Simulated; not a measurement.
# Cr3As4: one candidate of a structure search

Aim: relax a trial structure of Cr3As4 and see where it ends.

Computed with an electronic-structure code (DFT PBE, scalar-relativistic, plane waves, PAW, unless a step's input says otherwise).

## (1) The starting structure

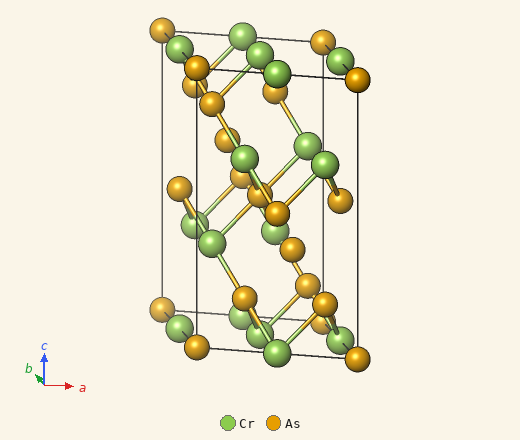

Start, viewed slightly off an axis; chromium green, arsenic amber. Atoms on the faces are drawn again on the opposite ones. The cell drawn here is the conventional one.

As a file:

```cif
data_structure
_symmetry_space_group_name_H-M 'R-3m:H'
_symmetry_Int_Tables_number 166
_cell_length_a 6.9018
_cell_length_b 6.9018
_cell_length_c 11.6956
_cell_angle_alpha 90.000
_cell_angle_beta 90.000
_cell_angle_gamma 120.000
_cell_volume 482.48
loop_
_atom_site_label
_atom_site_type_symbol
_atom_site_symmetry_multiplicity
_atom_site_Wyckoff_symbol
_atom_site_fract_x
_atom_site_fract_y
_atom_site_fract_z
_atom_site_occupancy
Cr1 Cr 9 e 0.16667 0.33333 0.33333 1
As1 As 3 a 0.00000 0.00000 0.00000 1
As2 As 9 d 0.16667 0.33333 0.83333 1
```

The cell is invented: random cell by space group and Wyckoff sites (R-3m, No. 166). Lengths come from tabulated atomic sizes and are only a guess.

## (2) Probe: one point on a coarse mesh

Contents of input.yaml:

```yaml
crystal:
  lattice:
    - [3.45089695, 1.99237628, 3.89853163]
    - [-3.45089695, 1.99237628, 3.89853163]
    - [0.0, -3.98475256, 3.89853163]
  atoms:
    - { symbol: Cr, position: [0.5, 0.5, 0.0], spin: 3.0 }
    - { symbol: Cr, position: [0.0, 0.5, 0.5], spin: -3.0 }
    - { symbol: Cr, position: [0.5, 0.0, 0.5], spin: 3.0 }
    - { symbol: As, position: [0.0, 0.0, 0.0] }
    - { symbol: As, position: [0.0, 0.0, 0.5] }
    - { symbol: As, position: [0.5, 0.0, 0.0] }
    - { symbol: As, position: [0.0, 0.5, 0.0] }
basis:
  ecutwfc: 420
kpoints:
  mp_grid: { grid: [3, 3, 3] }
hamiltonian:
  xc: pbe
scf:
  occupations: { method: gaussian, width: 0.1 }
  lower_state_search: "off"
output:
  forces: true
  stress: true
  eigenvalues: true
  populations: true
magnetization:
  spin_polarized: true
```

The run is started by

```console
dft run input.yaml --threads 1 --pin off --max-ram 2560MiB --backend cpu --events-out ev --progress --plain --runs-dir out
```

Log, shortened:

```text
[...]
SCF converged after 17 iterations
an eigenvalue changed by more than its tolerance at an iteration that met the thresholds in force, so the SCF went on 1 time: the last check found none over its tolerance
Magnetization: 4.1444 μB (53.0722 up, 48.9278 down)
Absolute magnetization: 12.9613 μB (∫|ρ↑−ρ↓|, with the PAW one-centre terms)
Spin contamination: 4.3882 ħ² per cell (⟨S²⟩ above its minimum at these occupations)
[...]
Free energy (F): -29554.046518 eV
[...]
E sigma→0 (E₀):  -29554.033908 eV
Entropy (-TS):   -0.025221 eV (-3.603 meV/atom)
Fermi energy:    8.989878 eV
[...]
--- Forces (eV/Å), atoms counted from 1 ---
  atom   1  Cr     0.00000000     0.00000000     0.00000000
[...]
  atom   5  As     0.00000000     0.00000000     0.00000000
  atom   6  As     0.00000000     0.00000000     0.00000000
  atom   7  As    -0.00000000    -0.00000000     0.00000000
[...]
--- Stress (GPa, compression-positive) ---
       -5.705755       0.083234       0.186287
        0.083234      -5.801866       0.107553
        0.186287       0.107553     -12.626306
  P = ⅓ Tr σ = -8.0446 GPa (-80.446 kbar)
--- Band table (eV; the first three rows and the last of 20) ---
[...]
--- Löwdin populations: 7 sites ---
  site symbol       q [e]    m [muB]
     0     Cr     13.4664     4.2660
     1     Cr     13.5194    -4.2633
     2     Cr     13.4664     4.2660
     3     As     14.9755     0.0373
     4     As     15.4008     0.0133
     5     As     15.3953    -0.2384
     6     As     15.4008     0.0133
  spilling = 0.003681 (of n_electrons = 102.000000)
```

Run time: 18 s. Hardware: 1 thread of Intel Xeon at 2.80GHz (Skylake/Cascade Lake), shared host; peak memory 0.6 GiB.

Site by site:

```tsv
atom	moment in the atom's sphere (μB)	Löwdin electrons
Cr1	3.74	13.47
Cr2	-3.74	13.52
Cr3	3.74	13.47
As4	0.02	14.98
As5	0.01	15.40
As6	-0.14	15.40
As7	0.01	15.40
```

The Löwdin counts miss 0.38 of the 102 electrons, which the atomic orbitals do not span, so they are no charges.

Read-out: pressure -8.0 GPa, largest force 0.00 eV/Å, gap on this mesh none (metal). A guess like this is first relaxed loosely on the coarse mesh.

## (3) Rough relaxation on the coarse mesh

Changes to input.yaml since step 2:

```diff
@@ -29 +29,6 @@
   spin_polarized: true
+relax:
+  adjacent_minimum: "off"
+  f_tol: 0.04
+  max_steps: 70
+  cell: { stress_tol: 0.4 }
```

The run is started by

```console
dft run input.yaml --threads 1 --pin off --max-ram 2560MiB --backend cpu --events-out ev --progress --plain --runs-dir out
```

Log:

```text
Warning: RAYON_NUM_THREADS=1 ignored (pool sized by the plan → 1); use --threads N
Engine: dft, x86_64-unknown-linux-gnu
Pseudopotentials: kind: paw
Pseudopotential: Cr, paw, valence charge 14, recommended cutoff 420 eV (normal), Cr.paw
Pseudopotential: As, paw, valence charge 15, recommended cutoff 420 eV (normal), As.paw
Functional definition: PBE
  parameter kappa = 0.804
  parameter beta = 0.06672455060314922
  exchange = pbe_x(kappa = kappa, mu = beta*pi^2/3)
  correlation = pbe_c(beta = beta)
Crystal: 7 atoms, lattice volume = 160.826 Å³
Basis set: ecut = 420 eV, 3145 PW (Γ), exchange–correlation on 80×80×80 points (8 copies of the dense FFT grid, shifted against one another)
Bands: 67, of which v1, the nominal top of the filled ones, is band 51 counted from 1 (50 counted from 0)
Symmetry: 4 space group operations
Space group: C2/m (ITA 12), of the structure as read, at distance tolerance 5.4e-5 Å
Magnetic group: BNS 12.58 (UNI 65), of the structure as read, at distance tolerance 5.4e-5 Å
k-points: 10 of 27
Non-local potential: Cr, projectors of the file, l = 0: 3, l = 1: 2, l = 2: 3, l = 3: 1
Non-local potential: As, projectors of the file, l = 0: 2, l = 1: 2, l = 2: 3, l = 3: 1
PAW form: soft (Blöchl's): semilocal exchange-correlation on the pseudo side does not see the compensation charge
PAW one-centre angular grid: Cr, 590 points (default); XC on 64 Gauss nodes
PAW one-centre angular grid: As, 590 points (default); XC on 64 Gauss nodes
Initial density: superposition of atomic densities (chi_scale 0.1, normalization cell)
Starting moments: Σ|m| = 9 μB on 3 of 7 sites
Initial wavefunctions: pseudopotential atomic-orbital guess
Functional: x = pbe(κ = 0.804, μ = 0.2195149727645171), c = pbe(β = 0.06672455060314922)
SCF iter   1: F=—  HF=-29556.867999 eV  |F-HF|=—  |Δ(HF+E_count)|=         —  Δρ=6.77e-2 (↑6.77e-2 ↓5.95e-2)  dr2=3.76e1  dr2_m=8.81e-2  M=2.959 μB ∫|m|=9.154 μB  β_m=0.30  ethr=3.10e-3  ⟨swp⟩=5.5  Hψ=4296  notcnv=0
preconditioner: auto → Kerker (q_TF=auto, 2.529 Å⁻¹)  [metal: Δε(μ)=0.030 eV  Ē_g=6.727 eV  σ=0.100 eV  W_gap=0.17  n_scr=50 (ndim 8)  ℏωp=18.0 eV  f_vac=0.031  D(μ)=10.22/eV (n_scr^D=94)]
spin=Collinear: Kerker preconditioning applied to the charge; magnetization (m = ρ↑ − ρ↓) channel mixes plain (no charge-response kernel on spin).
SCF iter   2: F=—  HF=-29553.460850 eV  |F-HF|=—  |Δ(HF+E_count)|=    3.41e0  Δρ=6.48e-2 (↑6.48e-2 ↓3.96e-2)  dr2=1.84e0  dr2_m=3.72e0  M=4.251 μB ∫|m|=11.988 μB  β_m=0.30  ethr=3.10e-3  ⟨swp⟩=3.0  Hψ=2904  notcnv=0  defer=99
Mixer restart at iter 2: flushing history
spin-set hold released at iteration 2 (the charge has settled, or the pull on large starting moments outlasts its swing): the magnetisation degrees of freedom join the quasi-Newton model from the next iteration; the mixer history was flushed
SCF iter   3: F=—  HF=-29553.628680 eV  |F-HF|=—  |Δ(HF+E_count)|=   1.68e-1  Δρ=4.30e-2 (↑2.47e-2 ↓4.30e-2)  dr2=1.50e0  dr2_m=1.57e0  M=3.595 μB ∫|m|=12.009 μB  β_m=0.44  ethr=1.81e-3  ⟨swp⟩=2.1  Hψ=2256  notcnv=0  defer=155
SCF iter   4: F=—  HF=-29554.000641 eV  |F-HF|=—  |Δ(HF+E_count)|=   3.72e-1  Δρ=4.30e-2 (↑4.30e-2 ↓2.41e-2)  dr2=4.45e0  dr2_m=1.09e0  M=4.828 μB ∫|m|=12.197 μB  β_m=0.48  ethr=1.47e-3  ⟨swp⟩=3.0  Hψ=2650  notcnv=0  defer=159
SCF iter   5: F=—  HF=-29554.078787 eV  |F-HF|=—  |Δ(HF+E_count)|=   7.81e-2  Δρ=2.13e-2 (↑1.81e-2 ↓2.13e-2)  dr2=7.79e-1  dr2_m=4.03e-1  M=4.117 μB ∫|m|=12.930 μB  β_m=0.41  ethr=1.47e-3  ⟨swp⟩=2.4  Hψ=1770  notcnv=0  defer=158
SCF iter   6: F=—  HF=-29554.052966 eV  |F-HF|=—  |Δ(HF+E_count)|=   2.58e-2  Δρ=5.66e-3 (↑2.74e-3 ↓5.66e-3)  dr2=1.03e-1  dr2_m=1.35e-2  M=4.127 μB ∫|m|=12.954 μB  β_m=0.70  ethr=7.64e-4  ⟨swp⟩=2.8  Hψ=1802  notcnv=0  defer=159
SCF iter   7: F=—  HF=-29554.047325 eV  |F-HF|=—  |Δ(HF+E_count)|=   5.64e-3  Δρ=2.18e-3 (↑1.53e-3 ↓2.18e-3)  dr2=3.03e-2  dr2_m=1.58e-3  M=4.055 μB ∫|m|=12.887 μB  β_m=0.73  ethr=1.01e-4  ⟨swp⟩=2.0  Hψ=1633  notcnv=0  defer=159
SCF iter   8: F=—  HF=-29554.046580 eV  |F-HF|=—  |Δ(HF+E_count)|=   7.45e-4  Δρ=1.15e-3 (↑8.34e-4 ↓1.15e-3)  dr2=7.57e-3  dr2_m=6.25e-4  M=4.116 μB ∫|m|=12.920 μB  β_m=0.87  ethr=2.97e-5  ⟨swp⟩=1.9  Hψ=1403  notcnv=0  defer=159
SCF iter   9: F=—  HF=-29554.046576 eV  |F-HF|=—  |Δ(HF+E_count)|=   4.39e-6  Δρ=5.46e-4 (↑2.81e-4 ↓5.46e-4)  dr2=1.67e-3  dr2_m=1.09e-4  M=4.145 μB ∫|m|=12.952 μB  β_m=0.87  ethr=7.42e-6  ⟨swp⟩=2.0  Hψ=1677  notcnv=0  defer=159
SCF iter  10: F=—  HF=-29554.046472 eV  |F-HF|=—  |Δ(HF+E_count)|=   1.03e-4  Δρ=2.25e-4 (↑1.19e-4 ↓2.25e-4)  dr2=2.72e-4  dr2_m=2.02e-5  M=4.145 μB ∫|m|=12.958 μB  β_m=0.82  ethr=1.64e-6  ⟨swp⟩=2.0  Hψ=1952  notcnv=0  defer=159
SCF iter  11: F=—  HF=-29554.046485 eV  |F-HF|=—  |Δ(HF+E_count)|=   1.26e-5  Δρ=1.07e-4 (↑1.07e-4 ↓8.71e-5)  dr2=8.76e-5  dr2_m=3.69e-6  M=4.147 μB ∫|m|=12.960 μB  β_m=0.91  ethr=2.67e-7  ⟨swp⟩=2.0  Hψ=1929  notcnv=0  defer=159
SCF iter  12: F=—  HF=-29554.046516 eV  |F-HF|=—  |Δ(HF+E_count)|=   3.08e-5  Δρ=7.71e-5 (↑7.71e-5 ↓5.37e-5)  dr2=2.42e-5  dr2_m=2.54e-6  M=4.143 μB ∫|m|=12.956 μB  β_m=0.96  ethr=8.59e-8  ⟨swp⟩=2.0  Hψ=1767  notcnv=0  defer=159
SCF iter  13: F=—  HF=-29554.046518 eV  |F-HF|=—  |Δ(HF+E_count)|=   2.48e-6  Δρ=2.05e-5 (↑2.05e-5 ↓1.39e-5)  dr2=2.35e-6  dr2_m=9.93e-8  M=4.144 μB ∫|m|=12.956 μB  β_m=0.86  ethr=2.37e-8  ⟨swp⟩=2.0  Hψ=1673  notcnv=0  defer=159
SCF iter  14: F=—  HF=-29554.046519 eV  |F-HF|=—  |Δ(HF+E_count)|=   1.04e-6  Δρ=6.18e-5 (↑6.18e-5 ↓1.29e-5)  dr2=8.41e-6  dr2_m=1.36e-6  M=4.146 μB ∫|m|=12.957 μB  β_m=0.86  ethr=2.30e-9  ⟨swp⟩=2.0  Hψ=2201  notcnv=0  defer=159
SCF iter  15: F=—  HF=-29554.046518 eV  |F-HF|=—  |Δ(HF+E_count)|=   8.10e-7  Δρ=6.05e-6 (↑3.97e-6 ↓6.05e-6)  dr2=1.49e-7  dr2_m=1.90e-8  M=4.145 μB ∫|m|=12.956 μB  β_m=0.93  ethr=2.30e-9  ⟨swp⟩=2.0  Hψ=2105  notcnv=0  defer=159
iter 16 did not close the SCF: its close was put off until two iterations running show no level that it waits for move by more than its bar (scf_convergence_deferred on its scf_iter line)
SCF iter  16: F=-29554.046518 eV  HF=-29554.046518 eV  |F-HF|=4.70e-8  |Δ(HF+E_count)|=   1.13e-7  Δρ=4.60e-6 (↑4.60e-6 ↓1.16e-6)  dr2=5.89e-8  dr2_m=6.92e-9  M=4.145 μB ∫|m|=12.956 μB  β_m=0.88  ethr=9.80e-11  ⟨swp⟩=9.3  Hψ=5299  notcnv=0
iter 17 did not close the SCF: its close was put off until two iterations running show no level that it waits for move by more than its bar (scf_convergence_deferred on its scf_iter line)
SCF iter  17: F=-29554.046518 eV  HF=-29554.046518 eV  |F-HF|=4.38e-9  |Δ(HF+E_count)|=   1.01e-9  Δρ=1.25e-6 (↑1.25e-6 ↓8.09e-7)  dr2=7.18e-9  dr2_m=5.25e-10  M=4.144 μB ∫|m|=12.956 μB  β_m=0.94  ethr=5.78e-11  ⟨swp⟩=2.0  Hψ=3366  notcnv=0
SCF iter  18: F=-29554.046518 eV  HF=-29554.046518 eV  |F-HF|=1.10e-8  |Δ(HF+E_count)|=   1.95e-9  Δρ=2.13e-6 (↑4.70e-7 ↓2.13e-6)  dr2=1.16e-8  dr2_m=1.49e-9  M=4.144 μB ∫|m|=12.956 μB  ethr=7.04e-12  ⟨swp⟩=1.3  Hψ=3099  notcnv=0
SCF 1 converged in 18 iterations: F = -29554.046518 eV  dr2 = 1.16e-8
relax step   1: F+E_penalty+E_count = -29554.04651846 eV  Δ(F+E_penalty+E_count) = +0.000e0 eV  max|allowed force component| = 9.325e-30 eV/Å  Δτ_max = 0.0000 Å  P = -8.045 GPa  Ω = 160.826 Å³  (18 SCF iters, dr2 threshold 1.00e-7 eV, accepted)
[... from here on, the SCF cycles and remarks between the steps are left out ...]
relax step   2: F+E_penalty+E_count = -29554.72635706 eV  Δ(F+E_penalty+E_count) = -6.798e-1 eV  max|allowed force component| = 1.591e-28 eV/Å  Δτ_max = 0.0000 Å  P = -4.092 GPa  Ω = 146.642 Å³  energy of the carried Pulay correction = +2.414e-3 eV  (10 SCF iters, dr2 threshold 7.00e-7 eV, accepted)
relax step   3: F+E_penalty+E_count = -29555.01172568 eV  Δ(F+E_penalty+E_count) = -2.854e-1 eV  max|allowed force component| = 9.151e-29 eV/Å  Δτ_max = 0.0000 Å  P = -0.273 GPa  Ω = 138.845 Å³  energy of the carried Pulay correction = +3.836e-3 eV  (10 SCF iters, dr2 threshold 7.00e-7 eV, accepted)
relax step   4: F+E_penalty+E_count = -29555.25307446 eV  Δ(F+E_penalty+E_count) = -2.413e-1 eV  max|allowed force component| = 4.868e-29 eV/Å  Δτ_max = 0.0000 Å  P = +1.080 GPa  Ω = 137.337 Å³  energy of the carried Pulay correction = +4.112e-3 eV  (12 SCF iters, dr2 threshold 7.00e-7 eV, accepted)
relax step   5: F+E_penalty+E_count = -29555.43723355 eV  Δ(F+E_penalty+E_count) = -1.842e-1 eV  max|allowed force component| = 7.032e-29 eV/Å  Δτ_max = 0.0000 Å  P = +0.968 GPa  Ω = 138.479 Å³  energy of the carried Pulay correction = +3.887e-3 eV  (10 SCF iters, dr2 threshold 7.00e-7 eV, accepted)
relax step   6: F+E_penalty+E_count = -29555.49151177 eV  Δ(F+E_penalty+E_count) = -5.428e-2 eV  max|allowed force component| = 8.700e-29 eV/Å  Δτ_max = 0.0000 Å  P = -0.239 GPa  Ω = 140.903 Å³  energy of the carried Pulay correction = +3.428e-3 eV  (9 SCF iters, dr2 threshold 7.00e-7 eV, accepted)
relax step   7: F+E_penalty+E_count = -29555.49230030 eV  Δ(F+E_penalty+E_count) = -7.885e-4 eV  max|allowed force component| = 1.659e-28 eV/Å  Δτ_max = 0.0000 Å  P = -0.010 GPa  Ω = 140.487 Å³  energy of the carried Pulay correction = +3.505e-3 eV  (6 SCF iters, dr2 threshold 5.15e-7 eV, accepted)
relax step   8: F+E_penalty+E_count = -29555.49510841 eV  Δ(F+E_penalty+E_count) = -2.808e-3 eV  max|allowed force component| = 9.376e-29 eV/Å  Δτ_max = 0.0000 Å  P = +0.085 GPa  Ω = 140.487 Å³  stress off target by 1.51e-1 GPa  SCF on the basis re-selected at this cell (its energy is not comparable with the rows above)  (8 SCF iters)
basis re-selected at this cell: Δ(F+E_penalty+E_count) = -2.808e-3 eV, ΔP = +0.094 GPa vs the last step (what re-selecting the basis moved, of the pressure what is left beyond the Pulay correction that the steps carried, after the strain that the cell walked since its last selection, with what the two solves' SCF thresholds leave and, on support functions, any second-order correction that the steps lacked; it is no measure of the basis error at this ecutwfc). The dense FFT grid was sized anew with the basis: this SCF ran on 36×36×36 points, the steps before it on 40×40×40, so part of this shift can come from that change (see relax.cell in the input reference). This SCF's stress stands 1.51e-1 GPa from its target on what of the cell is left free (relax.cell.stress_tol is 4.00e-1 GPa) and its largest allowed force component is 9.38e-29 eV/Å (relax.f_tol is 4.00e-2 eV/Å): within both
SCF converged after 8 iterations
Magnetization: 4.0265 μB (53.0132 up, 48.9868 down)
Absolute magnetization: 11.7376 μB (∫|ρ↑−ρ↓|, with the PAW one-centre terms)
Spin contamination: 3.7973 ħ² per cell (⟨S²⟩ above its minimum at these occupations)
Per-site moments (μB) at R_I (Å): [(3.3845279361074163, 1.0700249975670564), (-3.2303792543376715, 1.070024997567056), (3.384527936107417, 1.0700249975670564), (0.034828654571850914, 1.0700249975670562), (0.010859834966875667, 1.070024997567056), (-0.13200376062180194, 1.0700249975670564), (0.010859834966875054, 1.0700249975670564)]
Free energy (F): -29555.495108 eV
Harris-Foulkes:  -29555.495108 eV  (|F-HF|=5.82e-11)
Internal energy: -29555.473457 eV  (E = F + TS)
E sigma→0 (E₀):  -29555.484283 eV
Entropy (-TS):   -0.021651 eV (-3.093 meV/atom)
Fermi energy:    10.511830 eV
--- Per-component energies (eV) ---
  E_band       = -1657.123894
  E_kinetic    = 1436.691685
  E_local      = -12147.111283  (includes V_loc(G=0)·N_el)
  E_nonlocal   = -2426.310153
  E_hartree    = 6067.149497
  E_xc         = -730.040355
  E_vxc        = -843.472004  (∫ρ·V_xc dr)
  E_paw        = -10940.646068  (= ΣΔE_a)
  E_vpaw       = 188.776237  (= ΣTr[D̂ρ^β])
  E_aug_tail   = 0.001088  (compensation charges beyond the density's cutoff)
  E_ewald      = -10815.207867
  E_smearing   = -0.021651  (= −TS)
  E_closure    = 0.000000  (closes the sum)
  Σ components = -29555.495108   (vs F -29555.495108, Δ=0.00e0)
--- Forces (eV/Å), atoms counted from 1 ---
  atom   1  Cr     0.00000000     0.00000000     0.00000000
  atom   2  Cr     0.00000000     0.00000000    -0.00000000
  atom   3  Cr    -0.00000000     0.00000000     0.00000000
  atom   4  As     0.00000000     0.00000000     0.00000000
  atom   5  As     0.00000000     0.00000000     0.00000000
  atom   6  As    -0.00000000     0.00000000     0.00000000
  atom   7  As     0.00000000    -0.00000000     0.00000000
  max |Σ_I F_I| component: 7.57e-29 eV/Å
--- Stress (GPa, compression-positive) ---
        0.139611       0.010233      -0.025129
        0.010233       0.127795      -0.014508
       -0.025129      -0.014508      -0.013881
  P = ⅓ Tr σ = 0.0845 GPa (0.845 kbar)
--- Band table (eV; the first three rows and the last of 20) ---
  k-point 0 ↑: bands = ["-61.9000", "-61.8992", "-58.5138", "-33.3211", "-33.3210", "-33.2753", "-33.2753", "-33.2457", "-33.2444", "-30.0697", "-30.0690", "-29.6649", "-24.9611", "-24.9515", "-24.9345", "-24.9345", "-24.9280", "-24.5195", "-24.4817", "-24.4816", "-24.4770", "-24.4652", "-24.4439", "-24.4400", "-24.4400", "-24.4400", "-24.4051", "-24.3864", "-24.3730", "-24.3713", "-24.3540", "-24.3540", "-3.0811", "0.4826", "0.4887", "3.2788", "5.0619", "5.0886", "5.0900", "8.5228", "8.8148", "8.9217", "8.9237", "9.3918", "9.4549", "9.4767", "9.5135", "9.5159", "9.6541", "9.6780", "9.7078", "9.7152", "10.0751", "10.1770", "10.3060", "11.7882", "11.9190", "12.3151", "12.6429", "12.6429", "13.8686", "13.9904", "15.0666", "16.5475", "16.5506", "16.7565", "16.7784"]
[... 3 lines left out ...]
--- Relaxed structure (7 steps of the walk, 7 accepted, 1 SCFs on fresh bases) ---
  F+E_penalty+E_count = -29555.49510841 eV   max|allowed force component| = 9.376e-29 eV/Å   (the final SCF, on the basis selected at the relaxed cell)
  cell:  # Å, volume = 140.4874 Å³
    - [3.6843405157268516, 2.1271549885411423, 3.0242641179661782]
    - [-3.658902645323266, 2.120790394491136, 3.0049997358210057]
    - [0.007207035069712719, -4.229097838069599, 3.004999735821006]
  atoms:
    - { symbol: Cr, position: [0.5, 0.4999999999999999, 1.1102230246251565e-16] }
    - { symbol: Cr, position: [1.1102230246251565e-16, 0.4999999999999998, 0.5] }
    - { symbol: Cr, position: [0.49999999999999994, 0.0, 0.5] }
    - { symbol: As, position: [-6.932651512192922e-36, -7.071499064026993e-35, 1.986562531629137e-35] }
    - { symbol: As, position: [0.0, -2.7755575615628914e-17, 0.4999999999999999] }
    - { symbol: As, position: [0.49999999999999994, 8.326672684688674e-17, 0.0] }
    - { symbol: As, position: [2.7755575615628914e-17, 0.4999999999999999, 0.0] }
--- Löwdin populations: 7 sites ---
  site symbol       q [e]    m [muB]
     0     Cr     13.4281     3.9444
     1     Cr     13.4534    -3.7482
     2     Cr     13.4281     3.9444
     3     As     14.8639     0.0596
     4     As     15.4805     0.0119
     5     As     15.4743    -0.2428
     6     As     15.4805     0.0119
  spilling = 0.003835 (of n_electrons = 102.000000)
```

Wall time 98 s (1 thread of Intel Xeon at 2.80GHz (Skylake/Cascade Lake), shared host); peak memory 0.61 GiB.

The steps of the relaxation:

| step | E - E(step 1) (eV/cell) | largest force component (eV/Å) | pressure (GPa) | volume (Å³) |
| --- | --- | --- | --- | --- |
| 1 | 0.0000 | 0.0000 | -8.04 | 160.83 |
| 2 | -0.6798 | 0.0000 | -4.09 | 146.64 |
| 3 | -0.9652 | 0.0000 | -0.27 | 138.84 |
| 4 | -1.2066 | 0.0000 | 1.08 | 137.34 |
| 5 | -1.3907 | 0.0000 | 0.97 | 138.48 |
| 6 | -1.4450 | 0.0000 | -0.24 | 140.90 |
| 7 | -1.4458 | 0.0000 | -0.01 | 140.49 |
| 8 | -1.4486 | 0.0000 | 0.08 | 140.49 |

Step 1 is the start. Step 8 repeats the geometry before it on a plane-wave basis chosen anew for that cell, so its energy need not be comparable with the rows above.

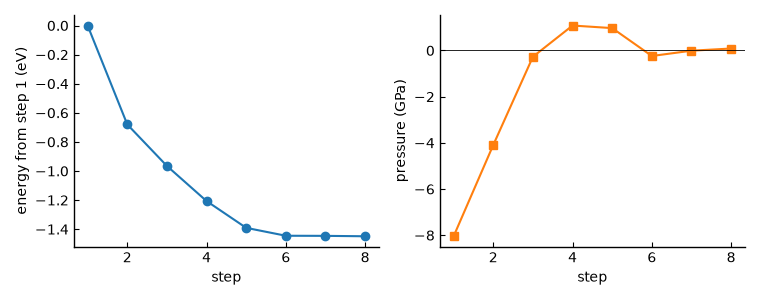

Energy and pressure along the relaxation.

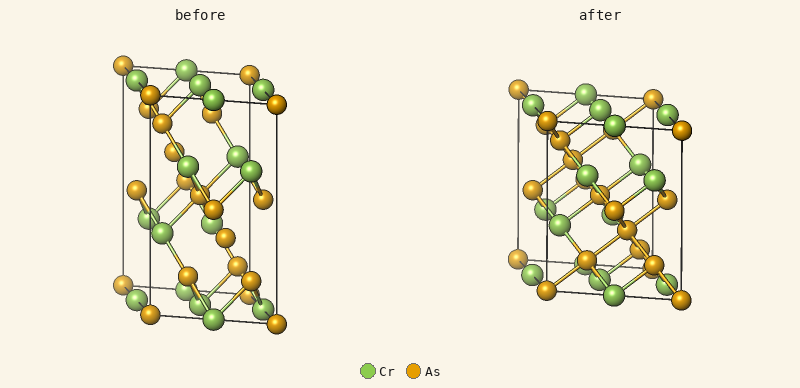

The structure before (left) and after (right) the relaxation, drawn at the same scale.

Lengths and angles in the start's conventional setting:

|  | before | after | change |
| --- | --- | --- | --- |
| a (Å) | 6.902 | 7.343 | +6.4 % |
| b (Å) | 6.902 | 7.332 | +6.2 % |
| c (Å) | 11.696 | 9.034 | -22.8 % |
| β (°) | 90.00 | 89.64 | -0.4 % |
| γ (°) | 120.00 | 119.95 | 0.0 % |
| volume (Å³/atom) | 22.98 | 20.07 | -12.6 % |
| shortest distance (Å) | 2.787 | 2.594 | -6.9 % |
| space group (0.01 Å) | R-3m | C2/m | changed |

By site:

```tsv
atom	moment in the atom's sphere (μB)	Löwdin electrons
Cr1	3.38	13.43
Cr2	-3.23	13.45
Cr3	3.38	13.43
As4	0.03	14.86
As5	0.01	15.48
As6	-0.13	15.47
As7	0.01	15.48
```

The Löwdin counts miss 0.39 of the 102 electrons, which the atomic orbitals do not span, so they are no charges.

(Continued in part 2 of 3.)
